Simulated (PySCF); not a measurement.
**Single-point calculation, with input and output: C5H10S**

- system: C5H10S, SMILES C=CCCSC
- method: PBE0/def2-TZVP single-point energy, gas phase (PySCF 2.14.0)

The geometry comes from this level: PBE0-D3(BJ)/def2-SVP.

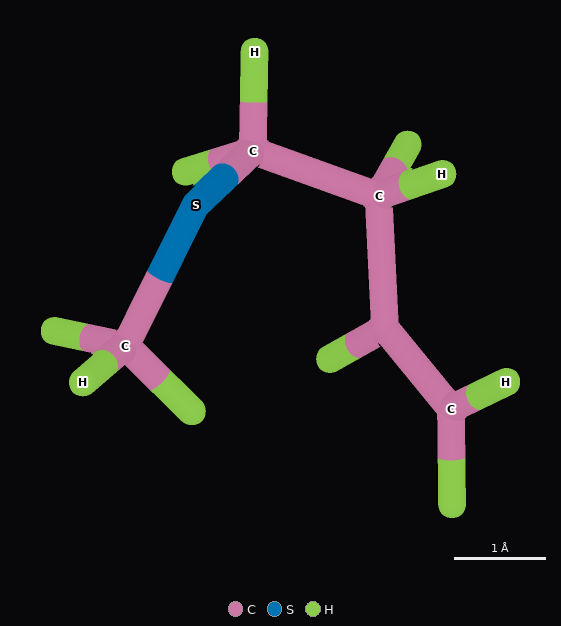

Fig. 1: The structure as given in the input (stick view, seen at a tilt). Bond lengths as drawn: C–C 1.33 to 1.53 Å, C–H 1.09 to 1.11 Å and C–S 1.81 Å.

## The input
```
{"job": {"xc": "PBE0", "basis": "def2-TZVP", "kind": "sp"}, "charge": 0, "multiplicity": 1}
C      1.154185     1.824480    -0.703702
C      0.971499     0.916223     0.255882
C      1.314832    -0.535005     0.144501
C      0.122325    -1.482729     0.274969
S     -1.072694    -1.427772    -1.089590
C     -2.169677    -0.095387    -0.558170
H      1.580836     1.548308    -1.673222
H      0.884647     2.873911    -0.557906
H      0.531678     1.234499     1.211168
H      1.821798    -0.725301    -0.815246
H      2.033624    -0.793434     0.945573
H      0.482014    -2.523131     0.294417
H     -0.418116    -1.320328     1.222887
H     -2.622929    -0.320166     0.419851
H     -1.649407     0.871046    -0.518161
H     -2.972210    -0.036269    -1.307155
```

The first line tells a small driver script what to run in PySCF; the rest is the geometry in Å.

Launched with:
```bash
OMP_NUM_THREADS=1 python <driver script> task.json out
```

## Log
```
coarse grid: 13256 points
cycle   1  E = -594.3871176785  dE =  3.760e-01  |g| = 3.659e-01  |ddm| = 2.825e+00
cycle   2  E = -594.3881991879  dE = -1.082e-03  |g| = 3.702e-01  |ddm| = 8.853e-01
cycle   3  E = -594.4244986560  dE = -3.630e-02  |g| = 3.885e-02  |ddm| = 4.660e-01
cycle   4  E = -594.4248107699  dE = -3.121e-04  |g| = 1.811e-02  |ddm| = 6.234e-02
cycle   5  E = -594.4248928562  dE = -8.209e-05  |g| = 5.375e-03  |ddm| = 2.401e-02
cycle   6  E = -594.4248985159  dE = -5.660e-06  |g| = 2.169e-03  |ddm| = 5.604e-03
final grid: 121512 points
cycle   7  E = -594.4140332163  dE = -5.894e-05  |g| = 9.733e-03  |ddm| = 6.642e-02
cycle   8  E = -594.4140219050  dE =  1.131e-05  |g| = 1.161e-02  |ddm| = 1.528e-02
cycle   9  E = -594.4140543443  dE = -3.244e-05  |g| = 1.110e-03  |ddm| = 8.637e-03
cycle  10  E = -594.4140546093  dE = -2.650e-07  |g| = 4.144e-04  |ddm| = 9.563e-04
cycle  11  E = -594.4140546497  dE = -4.046e-08  |g| = 1.343e-04  |ddm| = 3.846e-04
cycle  12  E = -594.4140546543  dE = -4.596e-09  |g| = 3.239e-05  |ddm| = 1.462e-04
cycle  13  E = -594.4140546546  dE = -2.552e-10  |g| = 8.101e-06  |ddm| = 3.304e-05
```

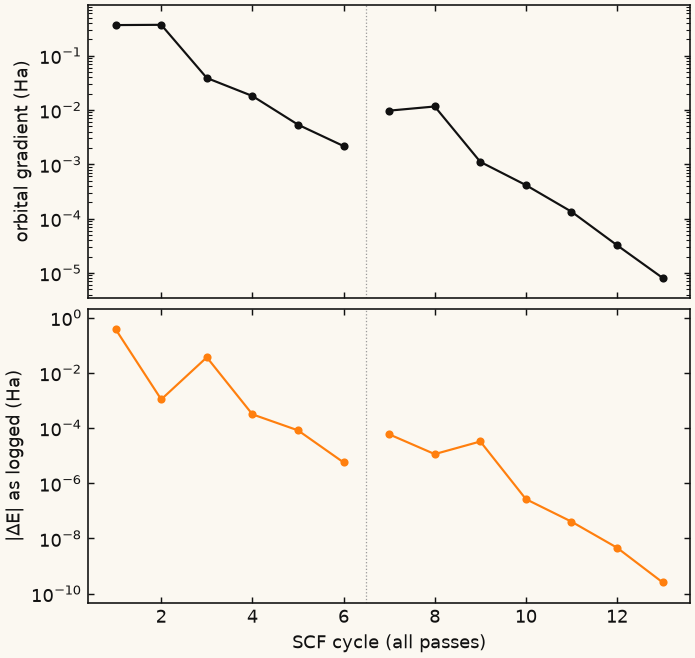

Fig. 2: Convergence of the self-consistent field: orbital gradient and size of the energy change against the SCF cycle. The dotted line marks the change from a coarse to the final integration grid. The first 6 cycles use a coarse grid, the final grid takes over at cycle 7, and the field converges after 13 cycles in all.

```
converged SCF energy = -594.4140546546
```

## Summary

- outcome: converged
- total energy: −594.414055 hartree
- HOMO: −6.20 eV
- LUMO: 0.12 eV
- dipole moment: 1.53 D
- hardware: 1 CPU thread, shared host
- wall time: 16 s
- peak memory: 0.98 GiB

Hardware: one thread of Arm Neoverse V2. The machine was shared with other jobs.
